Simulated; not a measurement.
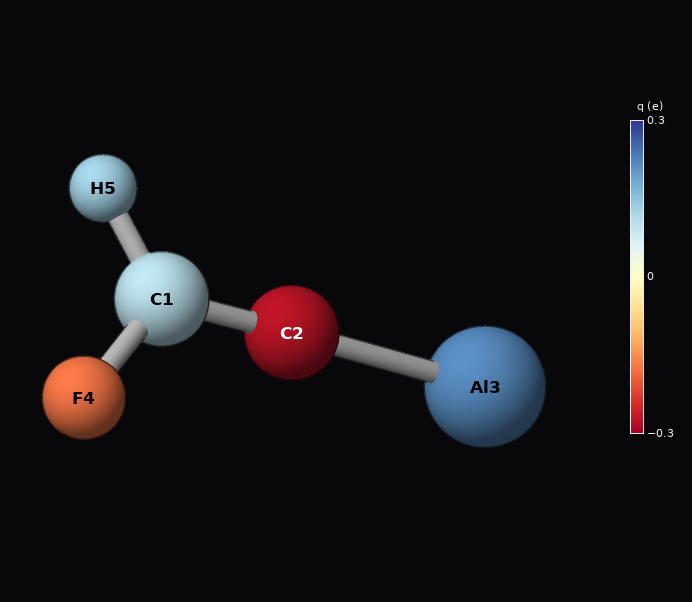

Atoms are coloured by their Mulliken charges. Charge 0, doublet. Computed geometry: PBE0-D4/def2-TZVP optimisation. No frequency run is at hand to confirm it as a minimum. Properties computed with UKS PBE0-D4/def2-TZVP.

Give the Mulliken charges atom by atom.

```
atom  value (e)
  C1       0.10
  C2      −0.27
 Al3       0.21
  F4      −0.17
  H5       0.13
```

Mulliken values depend strongly on the basis set and can even reverse the polarity of a bond.

Time and hardware: the PBE0-D4/def2-TZVP run behind this (5 atoms in its input) took 64 s of wall time on 2 threads of Arm Neoverse V1. The host was shared, and the program was a development build.
